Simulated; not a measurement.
# Tunnelling decay and corrugation (ordered overlayer): Ag(111)-(√3×√3)R30°-Li, fcc site; Rh(110)-(1x2)-N, top site; and others

A simple barrier model says that the current falls as exp(−2κz) with κ = 0.512 √φ (Å⁻¹, φ in eV). How well does that hold over real surfaces, and how fast does atomic contrast fade as the tip draws back?

How it was computed: unnamed code, plane waves with PAW datasets (the program's set soft_2), functional as listed; relaxed slabs, Tersoff-Hamann images of the filled states within the window listed under the Fermi level. κ is fitted to the planar mean between 3 and 5 Å over the top atom; the model's barrier is the work function plus half the window. A setpoint is the mean density at the height named.

The runs side by side:

```tsv
surface	functional	work function (eV)	window (eV)	κ, model (Å⁻¹)	κ, fitted (Å⁻¹)	near setpoint (Å): corrugation (Å)	far setpoint (Å): corrugation (Å)
Ag(111)-(√3×√3)R30°-Li, fcc site	PBEsol	2.14	0.30	0.78	0.74	2.5: 0.190	4: 0.062
Co(0001)-(2x1)-Li, hcp site	PBEsol	2.69	0.50	0.88	0.81	2.5: 0.313	4: 0.108
Rh(100)-(3x1)-I, hollow site	LDA	3.96	0.30	1.04	1.21	3: 1.203	5: 0.793
Mo(110)-(2x2)-Cu, hollow site	PBE	4.07	0.40	1.06	1.15	3: 0.812	4.5: 0.495
Mo(100)-(3x1)-Cu, top site	LDA	4.23	0.20	1.07	1.16	2.5: 1.467	4: 1.273
Rh(100)-c(2x2)-Sb, hollow site	PBE-D3(BJ)	4.44	0.30	1.10	1.16	3: 0.872	5: 0.237
Cu(100)-c(2x2)-Te, hollow site	PBE	4.44	0.20	1.09	1.20	3: 0.469	4.5: 0.191
Pd(110)-(1x3)-F, hollow site	r2SCAN	5.44	0.50	1.22	1.35	3: 0.334	5: 0.194
Cu(111)-(√3×√3)R30°-P, fcc site	LDA	5.55	0.50	1.23	1.30	3: 0.655	5: 0.198
Rh(110)-(1x2)-N, top site	r2SCAN	5.67	0.20	1.23	1.37	3: 0.756	5: 0.532
```

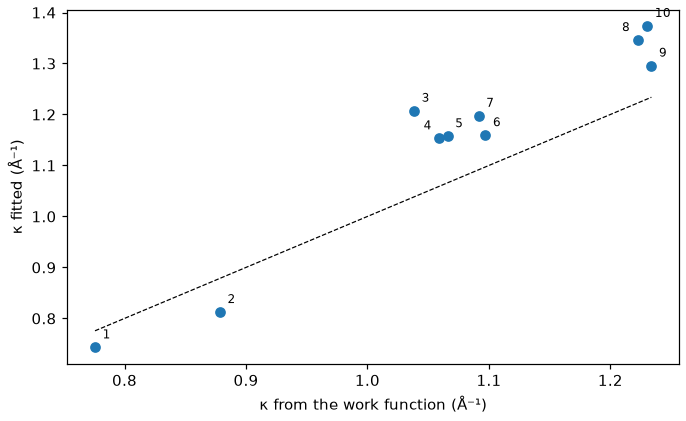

Fitted against model decay constants; points are numbered as the table's rows, and the dashed line marks equality.

**Reading.** The fitted κ is 0.92 to 1.16 times the model's, and larger in 8 of 10. Momentum along the surface adds to κ² and raises it, while a barrier that has not reached its full height this near the surface lowers it. Worked for Ag(111)-(√3×√3)R30°-Li, fcc site: 0.512 × √(2.14 + 0.15) = 0.78 Å⁻¹; with the fitted 0.74 Å⁻¹ the current falls by exp(2 × 0.74) = 4.4 per Å. Where it is still over 0.005 Å at the far setpoint (10 rows), the corrugation falls by a factor of 1.1 to 2.1 per Å.

**Limits.** The model has an s-wave tip and no forces between tip and sample. Semilocal potentials reach the vacuum level too fast, without an image tail. The surfaces are built from prototypes and need not be the stable ones; functionals, windows and heights differ between rows (the narrowest window from 0.2 eV on is taken, and runs with charge in the vacuum are left out), and rows with Cr, Mn, Fe, Co, Ni or Gd rest on one magnetic start or none. The table is a selection: not every member that was run is listed.

Wall times in the study that this comes from, which may hold more runs than are used here, on shared hosts:

| run | level | formula | atoms | k-mesh | cutoff | hardware | wall time |
| --- | --- | --- | --- | --- | --- | --- | --- |
| relaxation of atoms | PBEsol | LiAg12 | 13 | 7×7×1 | 420 eV | 4 threads of Arm Neoverse V2 | 60 s |
| SCF and DOS | PBEsol | LiAg12 | 13 | 18×18×1 | 420 eV | 4 threads of Arm Neoverse V2 | 1.8 min |
| relaxation of atoms | PBEsol, spin-polarised | LiCo8 | 9 | 7×13×1 | 420 eV | 4 threads of AMD EPYC 7R13 (Zen 3) | 13 min |
| SCF and DOS | PBEsol, spin-polarised | LiCo8 | 9 | 18×30×1 | 420 eV | 4 threads of AMD EPYC 7R13 (Zen 3) | 14 min |
| SCF | LDA, spin-polarised | LiCo8 | 9 | 18×30×1 | 420 eV | 4 threads of AMD EPYC 7R13 (Zen 3) | 16 min |
| SCF | r2SCAN, spin-polarised | LiCo8 | 9 | 18×30×1 | 500 eV | 4 threads of AMD EPYC 7R13 (Zen 3) | 29 min |
| relaxation of atoms | LDA | Rh12I | 13 | 4×10×1 | 420 eV | 4 threads of Arm Neoverse N1 | 5.6 min |
| SCF and DOS | LDA | Rh12I | 13 | 8×22×1 | 420 eV | 4 threads of Arm Neoverse N1 | 8.5 min |
| relaxation of atoms | PBE | CuMo16 | 17 | 6×6×1 | 420 eV | 4 threads of Arm Neoverse V1 | 8.1 min |
| SCF and DOS | PBE | CuMo16 | 17 | 12×12×1 | 420 eV | 4 threads of Arm Neoverse V1 | 10 min |
| SCF | r2SCAN | CuMo16 | 17 | 12×12×1 | 500 eV | 4 threads of Arm Neoverse V1 | 8.6 min |
| SCF | RPBE | CuMo16 | 17 | 12×12×1 | 420 eV | 4 threads of Arm Neoverse V1 | 4.8 min |
| relaxation of atoms | LDA | CuMo15 | 16 | 3×9×1 | 420 eV | 4 threads of Arm Neoverse V1 | 5.3 min |
| SCF and DOS | LDA | CuMo15 | 16 | 8×20×1 | 420 eV | 4 threads of Arm Neoverse V1 | 11 min |
| relaxation of atoms | PBE-D3(BJ) | SbRh8 | 9 | 7×7×1 | 420 eV | 4 threads of Intel Xeon Platinum 8488C (Sapphire Rapids) | 28 s |
| SCF and DOS | PBE-D3(BJ) | SbRh8 | 9 | 16×16×1 | 420 eV | 4 threads of Intel Xeon Platinum 8488C (Sapphire Rapids) | 46 s |
| SCF | r2SCAN | SbRh8 | 9 | 16×16×1 | 500 eV | 4 threads of Intel Xeon Platinum 8488C (Sapphire Rapids) | 93 s |
| SCF | LDA | SbRh8 | 9 | 16×16×1 | 420 eV | 4 threads of Intel Xeon Platinum 8488C (Sapphire Rapids) | 41 s |
| relaxation of atoms | PBE | Cu8Te | 9 | 8×8×1 | 420 eV | 4 threads of Intel Xeon Platinum 8375C at 2.90GHz (Ice Lake) | 38 s |
| SCF and DOS | PBE | Cu8Te | 9 | 16×16×1 | 420 eV | 4 threads of Intel Xeon Platinum 8375C at 2.90GHz (Ice Lake) | 47 s |
| relaxation of atoms | r2SCAN | Pd15F | 16 | 3×10×1 | 500 eV | 4 threads of Arm Neoverse N1 | 31 min |
| SCF and DOS | r2SCAN | Pd15F | 16 | 6×22×1 | 600 eV | 4 threads of Arm Neoverse N1 | 34 min |
| relaxation of atoms | LDA | Cu12P | 13 | 7×7×1 | 420 eV | 4 threads of Intel Xeon at 2.60GHz (Ice Lake) | 72 s |
| SCF and DOS | LDA | Cu12P | 13 | 18×18×1 | 420 eV | 4 threads of Intel Xeon at 2.60GHz (Ice Lake) | 76 s |
| relaxation of atoms | r2SCAN | Rh10N | 11 | 4×10×1 | 500 eV | 4 threads of Intel Xeon Platinum 8223CL at 3.00GHz (Skylake/Cascade Lake) | 4.8 min |
| SCF and DOS | r2SCAN | Rh10N | 11 | 8×22×1 | 500 eV | 4 threads of Intel Xeon Platinum 8223CL at 3.00GHz (Skylake/Cascade Lake) | 4.7 min |

[Logs are printed without paths, hosts, clocks, repeated set-up lines and the standing remarks that a program may print on its own settings, such as how far it seeks lower states.]
